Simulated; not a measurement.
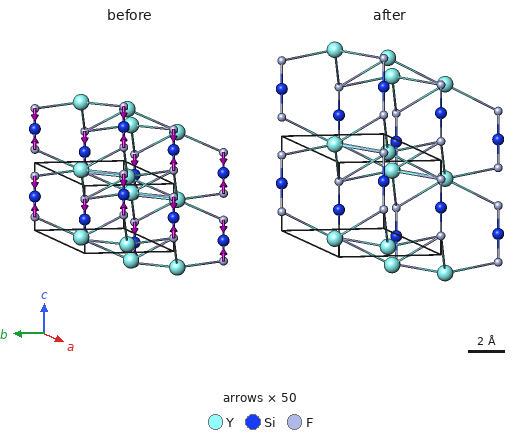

The structure of crystalline Y2SiF2 (a generated structure, set up in P6/mmm) (coarse preliminary run) before (left) and after (right) a relaxation, at one scale. The purple arrows give the displacements (the part carried along by the change of the cell is left out), 50 times their true length.

A ball-and-stick model of the cell of the calculation, repeated 2 × 1 × 2 with one cell outlined, seen from a free direction.

Computed with an electronic-structure code, DFT PBE, scalar-relativistic, plane waves, PAW.

Input file:
```yaml
crystal:
  lattice:
    - [5.02767554, 0.0, 0.0]
    - [-2.51383777, 4.35409474, 0.0]
    - [0.0, 0.0, 4.0145546]
  atoms:
    - { symbol: "Y", position: [0.66666667, 0.33333333, 0.0] }
    - { symbol: "Y", position: [0.33333333, 0.66666667, 0.0] }
    - { symbol: Si, position: [0.0, 0.0, 0.5] }
    - { symbol: F, position: [0.0, 0.0, 0.19758175] }
    - { symbol: F, position: [0.0, 0.0, 0.80241825] }
basis:
  ecutwfc: 420
kpoints:
  mp_grid: { grid: [6, 6, 4] }
hamiltonian:
  xc: pbe
scf:
  occupations: { method: gaussian, width: 0.1 }
  lower_state_search: "off"
output:
  forces: true
  stress: true
  eigenvalues: true
relax:
  adjacent_minimum: "off"
  f_tol: 0.04
  max_steps: 70
  cell: { stress_tol: 0.4 }
```

Launched with:
```bash
dft run input.yaml --threads 1 --pin off --max-ram 2560MiB --backend cpu --events-out ev --progress --plain --runs-dir out
```

Summarise the run.

Answer. The largest moves relative to the cell, 0.016 Å, are those of F4 and F5. F5 goes along −c. Si and Y stay in place. The drawn cell changes as follows: a = b 5.028 → 5.768 Å (+14.7 %), c 4.015 → 5.608 Å (+39.7 %); the volume changes by +83.9 %. Near-neighbour distances that change, for instance: F4–F5 1.586 → 2.248 Å, Y1–F4 3.009 → 3.515 Å, Si3–F4 1.214 → 1.680 Å, Y1–Y2 2.903 → 3.330 Å. The space group stays P6/mmm (No. 191). The energy falls by 2979 meV per atom in 14 accepted moves (17 points after the start). The largest force component goes from 27 to 0.0048 eV/Å. Pressure: 85.73 GPa at the start and 0.01 GPa at the end. At 3 points the geometry stayed and the basis and grid were re-selected for the new cell (energy shift of 173 meV per atom at most each time).

Limits of the set-up: the k-point mesh may be coarse for a cell with partly filled bands.

Cost: the PBE cell relaxation behind this (5 atoms in its input) took 2.1 min of wall time on one thread of Arm Neoverse N1, with a peak memory of 0.44 GiB. The host was shared with other jobs. The program was a development build.
